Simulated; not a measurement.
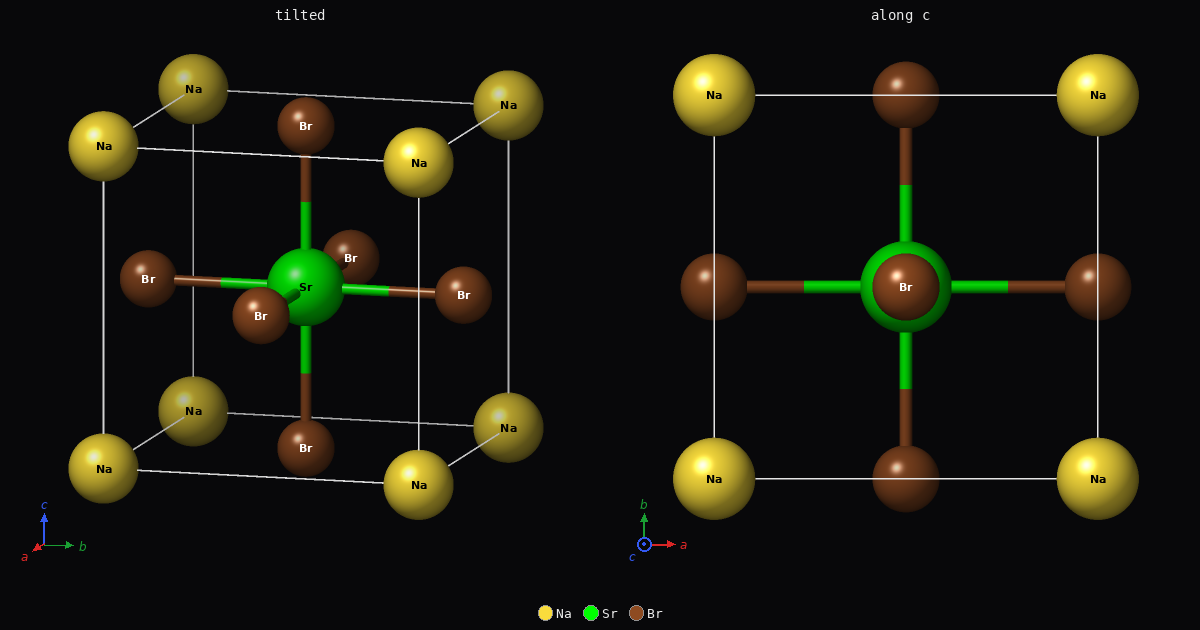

View slightly off an axis and along the c axis, drawn as a ball-and-stick model. Thin lines show the conventional unit cell, with boundary atoms drawn in all their periodic places.

NaSrBr₃, cubic perovskite, space group Pm-3m (No. 221), a = 6.076 Å, b = 6.076 Å, c = 6.076 Å, α = 90.00°, β = 90.00°, γ = 90.00°. The starting point was a structure type filled with these elements by a generator (whether the compound takes this form wasn't checked). The cell was then strained or its atoms displaced on purpose. A calculation with the program used it as input.

This one geometry was computed with an electronic-structure code (DFT, plane waves, PAW) at three levels of theory: r2SCAN, HSE06 and PBE. It was relaxed with r2SCAN and then strained.

Question: How does the band gap change with the level of theory?

Answer: PBE: a gap of 2.93 eV, indirect; r2SCAN: a gap of 3.68 eV, indirect; HSE06: a gap of 4.04 eV, indirect.

Question: Collect the results in a table.

Answer:
| level | cutoff (eV) | k-mesh of the run's cell | gap (eV) | pressure (GPa) |
| --- | --- | --- | --- | --- |
| r2SCAN | 500 | 4×4×4 | 3.68 | -1.2 |
| HSE06 | 420 | 4×4×4 | 4.04 | -1.0 |
| PBE | 420 | 4×4×4 | 2.93 | -0.8 |

Gaps are taken on the k-mesh, the band path or extra points of each run.

Wall-clock times with 5 atoms in the input: PBE single point, 2 s; r2SCAN single point, 4.7 s; HSE06 single point, 94 s. They ran on 4 threads of Arm Neoverse V1. The times give a sense of scale, and aren't a controlled comparison. The hosts were shared with other jobs. The program was a development build.
